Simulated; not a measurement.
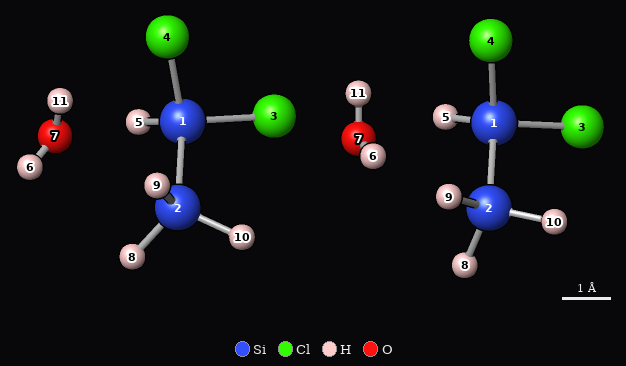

Two geometries of Si$_{2}$H$_{6}$OCl$_{2}$, drawn at one scale. One is the start of a relaxation, the other its converged end. Style: ball-and-stick. Shown at a tilt.

All numbers below come from RKS B3LYP-D4/def2-SVP. Set-up: no spin polarisation; force threshold 0.03 eV/Å; at most 50 steps.

Question: Which of the two is the end point?

Answer: The left one is the relaxed one. The run was meant to prepare an end point of a later path (reaction) calculation, from a guessed geometry; whether the relaxed structure still is that end point isn't judged here. The atom that moves furthest after the best rigid fit is H6 (0.80 Å). Largest moves by element: H 0.80 Å, Cl 0.28 Å, O 0.22 Å, Si 0.09 Å. Among the contacts that change: Si1–Si2 2.256 → 2.347 Å, Si1–Cl4 2.093 → 2.100 Å, Si2–H10 1.489 → 1.494 Å. Among the angles between lasting bonds that change: Si1–Si2–H9 113.0° → 110.3°, Si2–Si1–Cl3 106.8° → 108.8°. Among other motions, groups turn about Si1–Si2 by about 30°. The energy falls by 12.1 kJ/mol in 20 accepted moves (24 points after the start). Largest force component: 0.88 eV/Å at the start, 0.026 eV/Å at the end. The line search rejected the trial steps at points 3, 11, 14, 21 of the run, counted from 0. The forces were under the threshold at step 12 (counted from 0), but the run went on from there. The run took 64 s on 2 threads of Intel(R) Xeon(R) 6975P-C (Granite Rapids), on a shared host, peak memory 0.31 GiB.
